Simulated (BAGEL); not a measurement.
# C3H5B (SMILES BC1C=C1): HF/6-31G(d) (density fitting with qzvpp-jkfit, spherical functions)

Aim: the vertical ionisation energy of C3H5B at HF/6-31G* (density fitting with qzvpp-jkfit, spherical functions), from 2 runs. 

Program for the calculation: BAGEL 1.2.2.

8 further runs of the same task are left out: 6 that didn't finish, 2 set aside as unsound or not needed.

## Step 1: Starting point

The species is C3H5B (9 atoms), meant as a singlet with charge 0. SMILES: `BC1C=C1`. Geometry: relaxed at GFN2-xTB.

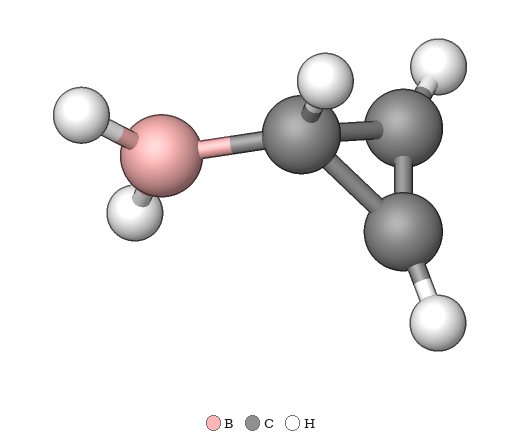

The structure, seen from a chosen angle (boron pink, carbon grey, hydrogen white).

## Step 2: The energy at HF/6-31G(d) (density fitting with qzvpp-jkfit, spherical functions)

Input file hf.json:

```json
{ "bagel": [

{
  "title": "molecule",
  "basis": "6-31gs.json",
  "df_basis": "qzvpp-jkfit",
  "angstrom": true,
  "geometry": [
    { "atom": "B", "xyz": [   -0.530390,    1.176660,   -0.655140 ] },
    { "atom": "C", "xyz": [    0.470150,    0.114350,   -0.195300 ] },
    { "atom": "C", "xyz": [    0.017640,   -1.327330,    0.094460 ] },
    { "atom": "C", "xyz": [    0.272870,   -0.627910,    1.139530 ] },
    { "atom": "H", "xyz": [   -0.181530,    2.065830,   -1.331080 ] },
    { "atom": "H", "xyz": [   -1.651510,    1.095770,   -0.326530 ] },
    { "atom": "H", "xyz": [    1.513280,    0.198290,   -0.507530 ] },
    { "atom": "H", "xyz": [   -0.273060,   -2.217230,   -0.403650 ] },
    { "atom": "H", "xyz": [    0.362540,   -0.478440,    2.185240 ] }
  ]
},
{ "title": "hf" },
{ "title": "print", "file": "orbitals.molden", "orbitals": true }

]}
```

The basis set 6-31G* is read from a file made from the Basis Set Exchange's data (not shown).

The run is started by

```console
BAGEL_NUM_THREADS=1 BAGEL hf.json > hf.out
```

The log of the run:

```text
* using 1 threads per process

  ===============================================================
  ===============================================================

  *** Geometry ***

  { "atom" : "B", "xyz" : [     -1.002292,      2.223565,     -1.238035 ] },
  { "atom" : "C", "xyz" : [      0.888455,      0.216090,     -0.369064 ] },
  { "atom" : "C", "xyz" : [      0.033335,     -2.508290,      0.178504 ] },
  { "atom" : "C", "xyz" : [      0.515650,     -1.186578,      2.153400 ] },
  { "atom" : "H", "xyz" : [     -0.343042,      3.903853,     -2.515377 ] },
  { "atom" : "H", "xyz" : [     -3.120902,      2.070705,     -0.617052 ] },
  { "atom" : "H", "xyz" : [      2.859685,      0.374714,     -0.959093 ] },
  { "atom" : "H", "xyz" : [     -0.516009,     -4.189957,     -0.762788 ] },
  { "atom" : "H", "xyz" : [      0.685101,     -0.904121,      4.129505 ] },

  Number of auxiliary basis functions:      390

  Since a DF basis is specified, we compute 2- and 3-index integrals:
    o Being stored without compression. Storage requirement is 0.014 GB

  Number of basis functions:       66
  Number of electrons      :       28

    * METHOD: MOLECULE                             0.13

  *** RHF ***

  === Nuclear Repulsion ===
    94.4734692279

      * DIIS with orbital gradients will be used.

  === RHF iteration (6-31gs.json) ===
      0       -140.98150098          0.01612119           0.02
      1       -141.06206027          0.00575205           0.02
      2       -141.07107744          0.00194228           0.02
      3       -141.07231145          0.00024666           0.03
      4       -141.07234381          0.00008951           0.02
      5       -141.07234956          0.00003092           0.02
      6       -141.07235014          0.00000849           0.02
      7       -141.07235018          0.00000239           0.02
      8       -141.07235019          0.00000061           0.03
      9       -141.07235019          0.00000030           0.02
     10       -141.07235019          0.00000012           0.02
     11       -141.07235019          0.00000003           0.02
     12       -141.07235019          0.00000001           0.02
     13       -141.07235019          0.00000000           0.02
    * SCF iteration converged.

    * Permanent dipole moment:
           (   -0.107207,     0.444478,    -0.272511) a.u.

    * METHOD: HF                                   0.43

    * METHOD: PRINT                                0.01

  ===============================================================
```

Wall time 0.68 s (1 thread of Arm Neoverse V2, shared host).

## Step 3: The doublet cation, same level

Input file job.json:

```json
{ "bagel" : [

{
  "title" : "molecule",
  "basis" : "6-31gs.json",
  "df_basis" : "qzvpp-jkfit",
  "angstrom" : true,
  "geometry" : [
    { "atom" : "B", "xyz" : [      -0.530390,       1.176660,      -0.655140 ] },
    { "atom" : "C", "xyz" : [       0.470150,       0.114350,      -0.195300 ] },
    { "atom" : "C", "xyz" : [       0.017640,      -1.327330,       0.094460 ] },
    { "atom" : "C", "xyz" : [       0.272870,      -0.627910,       1.139530 ] },
    { "atom" : "H", "xyz" : [      -0.181530,       2.065830,      -1.331080 ] },
    { "atom" : "H", "xyz" : [      -1.651510,       1.095770,      -0.326530 ] },
    { "atom" : "H", "xyz" : [       1.513280,       0.198290,      -0.507530 ] },
    { "atom" : "H", "xyz" : [      -0.273060,      -2.217230,      -0.403650 ] },
    { "atom" : "H", "xyz" : [       0.362540,      -0.478440,       2.185240 ] }
  ]
},

{
  "title" : "uhf",
  "charge" : 1,
  "nopen" : 1
},

{
  "title" : "print",
  "file" : "orbitals.molden",
  "orbitals" : true
}

]}
```

The basis set 6-31G* is read from a file made from the Basis Set Exchange's data (not shown).

The run is started by

```console
BAGEL_NUM_THREADS=1 BAGEL job.json > job.out
```

The log of the run:

```text
* using 1 threads per process

  ===============================================================
  ===============================================================

  *** Geometry ***

  { "atom" : "B", "xyz" : [     -1.002292,      2.223565,     -1.238035 ] },
  { "atom" : "C", "xyz" : [      0.888455,      0.216090,     -0.369064 ] },
  { "atom" : "C", "xyz" : [      0.033335,     -2.508290,      0.178504 ] },
  { "atom" : "C", "xyz" : [      0.515650,     -1.186578,      2.153400 ] },
  { "atom" : "H", "xyz" : [     -0.343042,      3.903853,     -2.515377 ] },
  { "atom" : "H", "xyz" : [     -3.120902,      2.070705,     -0.617052 ] },
  { "atom" : "H", "xyz" : [      2.859685,      0.374714,     -0.959093 ] },
  { "atom" : "H", "xyz" : [     -0.516009,     -4.189957,     -0.762788 ] },
  { "atom" : "H", "xyz" : [      0.685101,     -0.904121,      4.129505 ] },

  Number of auxiliary basis functions:      390

  Since a DF basis is specified, we compute 2- and 3-index integrals:
    o Being stored without compression. Storage requirement is 0.014 GB

  Number of basis functions:       66
  Number of electrons      :       28

    * METHOD: MOLECULE                             0.12

  *** Open-shell HF ***

  === Nuclear Repulsion ===
    94.4734692279

      * DIIS with orbital gradients will be used.

  === UHF iteration (6-31gs.json) ===
      0       -140.67170360          0.02748845           0.05
      1       -140.74872459          0.00828011           0.05
      2       -140.75761653          0.00460973           0.05
      3       -140.76019644          0.00214008           0.05
      4       -140.76208660          0.00128225           0.05
      5       -140.76337486          0.00045645           0.05
      6       -140.76350900          0.00016084           0.05
      7       -140.76352442          0.00009172           0.05
      8       -140.76353211          0.00005474           0.05
      9       -140.76353582          0.00003259           0.05
     10       -140.76353730          0.00001397           0.05
     11       -140.76353748          0.00000633           0.05
     12       -140.76353754          0.00000268           0.05
     13       -140.76353755          0.00000103           0.05
     14       -140.76353756          0.00000063           0.05
     15       -140.76353756          0.00000039           0.05
     16       -140.76353756          0.00000028           0.05
     17       -140.76353756          0.00000020           0.05
     18       -140.76353756          0.00000014           0.05
     19       -140.76353756          0.00000008           0.05
     20       -140.76353756          0.00000004           0.05
     21       -140.76353756          0.00000002           0.05
     22       -140.76353756          0.00000001           0.05
     23       -140.76353756          0.00000001           0.05
    * SCF iteration converged.

    * S^2 (UHF) is 0.7581

    * Permanent dipole moment:
           (   -0.280451,     0.982183,    -0.589146) a.u.

    * METHOD: UHF                                  1.23

    * METHOD: PRINT                                0.01

  ===============================================================
```

Wall time 1.5 s (1 thread of Arm Neoverse V2, shared host).

## Step 4: What came out

Level: HF/6-31G* (density fitting with qzvpp-jkfit, spherical functions).

| quantity | value |
| --- | --- |
| singlet C3H5B: total energy | -141.07235 Eh |
| singlet C3H5B: dipole moment | 1.35 D |
| singlet C3H5B: HOMO energy | -9.63 eV |
| singlet C3H5B: LUMO energy | 2.99 eV |
| singlet C3H5B: HOMO–LUMO gap | 12.63 eV |
| doublet cation: total energy | -140.76354 Eh |
| doublet cation: ⟨S²⟩ | 0.758 |
| vertical ionisation energy (to the doublet cation) | 8.403 eV |

In words: The vertical ionisation energy comes to 8.40 eV (811 kJ/mol). The negative HOMO energy of the first species, 9.63 eV, lies 1.23 eV above that difference.
